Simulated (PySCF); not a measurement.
## Electronic structure of C$_{3}$H$_{7}$ClO$_{3}$Si in real space

| atom | x (Å) | y (Å) | z (Å) |
| --- | --- | --- | --- |
| C | 1.6880 | 0.2409 | 1.5705 |
| O | 1.3055 | -0.1325 | 0.2604 |
| C | 0.0089 | -0.6063 | 0.1626 |
| C | -0.2366 | -1.0073 | -1.3088 |
| O | -0.9996 | -0.0057 | -1.9145 |
| Si | -1.6816 | 0.9926 | -0.8170 |
| Cl | -1.2548 | 2.8925 | -1.1797 |
| O | -0.9282 | 0.3719 | 0.5000 |
| H | 2.7169 | 0.5832 | 1.4952 |
| H | 1.0518 | 1.0445 | 1.9503 |
| H | 1.6270 | -0.6187 | 2.2474 |
| H | -0.1472 | -1.4534 | 0.8534 |
| H | 0.7220 | -1.0877 | -1.8236 |
| H | -0.7771 | -1.9554 | -1.3657 |
| H | -3.0997 | 0.7493 | -0.6524 |

Geometry: GFN2-xTB.

Computed with B3LYP/def2-SVPD, SCF density, gas phase in PySCF.

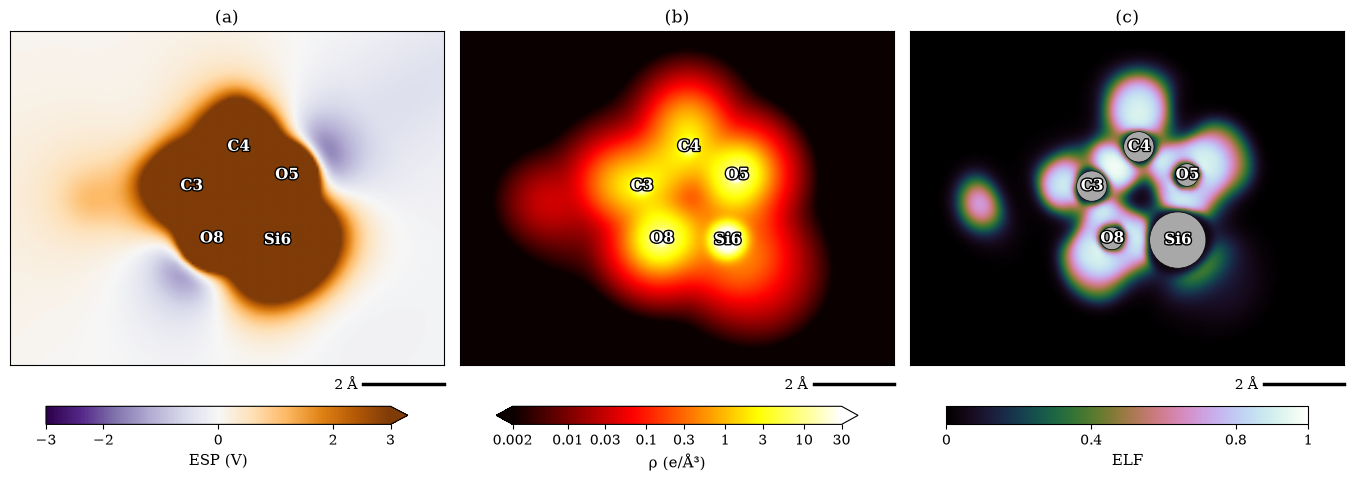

Figure 1. (a) electrostatic potential; (b) total electron density; (c) ELF on the plane of atoms O5, Si6 and O8. Grey discs cover the atomic cores in the ELF map.

**Read the bonding off the picture.**

The section cuts through C, O and Si sites.
C–O (1.40 Å): ρ at the midpoint is about 2.1 e/Å³, with its minimum of 1.8 e/Å³ about 0.5 Å from C; the ELF peaks at about 0.90 between the atoms, as expected for a polar covalent bond.
C–C (1.54 Å): ρ at the midpoint is about 1.7 e/Å³; the ELF peaks at about 1 between the atoms: a shared electron pair.
Si–O (1.63 Å): ρ is about 1.2 e/Å³ halfway; the ELF peaks at about 0.90 between the atoms (a shared but strongly polarised pair).
The ELF also peaks beside O8 and O5, away from the bonds: lone-pair regions.
In this plane, outside the dense part of the molecule, the potential is most negative (−1.6 V) near O5.

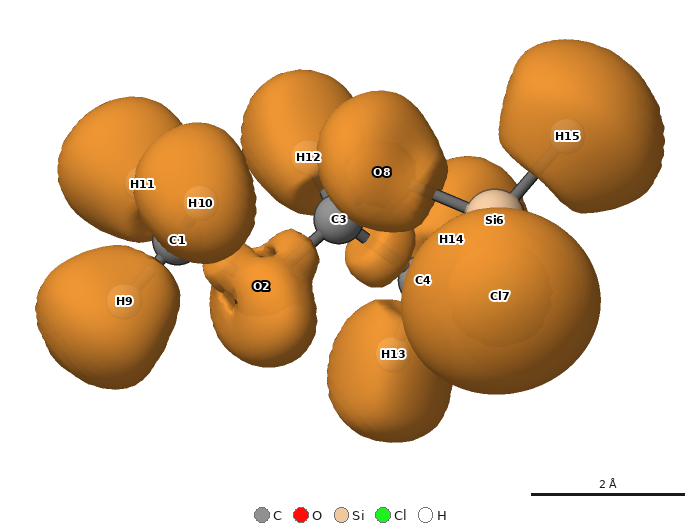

Figure 2. Isosurface of the electron localisation function at 0.75 (orange), seen from one side. Core shells and regions of very low density are left out.

**Where are the electrons localised?**

The ELF exceeds this value in one region between bonded C–C atoms (shared pairs), seven regions around hydrogen nuclei, one region on Cl in which the atom's valence shell and bonds are merged and three regions on O in which the atom's valence shell and bonds are merged. Along the contacts the grid gives the following. C–O (1.38 Å): the ELF peaks at about 0.90 between the atoms (a polar covalent bond).

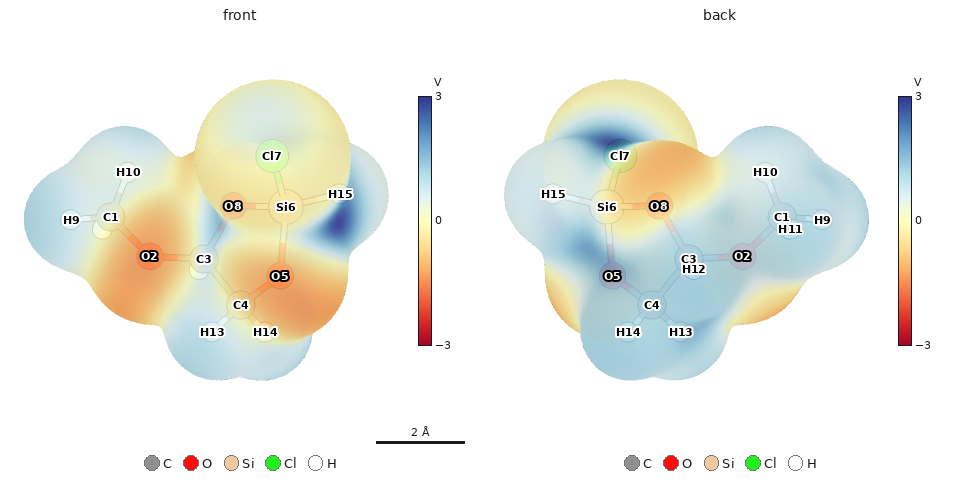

Figure 3. The molecular electrostatic potential painted on the density surface at 0.004 e/bohr³, seen from the front and from behind; the colour scale runs from red (negative) to blue (positive).

**Which sites attract a positive test charge, and which a negative one?**

A positive charge is drawn to the negative regions and a negative charge to the positive ones. The most negative region (about −1.4 V, or −32 kcal/mol for a unit charge) lies over O2 and O5, the most positive (about +2.7 V, or +62 kcal/mol for a unit charge) over Si6. Cl7 shows a σ-hole: about +0.5 V, or +12 kcal/mol for a unit charge at the tip opposite its bond, against about −0.2 V on its flanks.

**How polar is the molecule by this calculation?**

Its dipole moment is 1.96 D.

Run time: the TDDFT B3LYP/def2-SVPD run behind this (15 atoms in its input) needed 1.8 min of wall time on one thread of Arm Neoverse N1, with a peak memory of 0.94 GiB. The host was shared, so the time is rough.
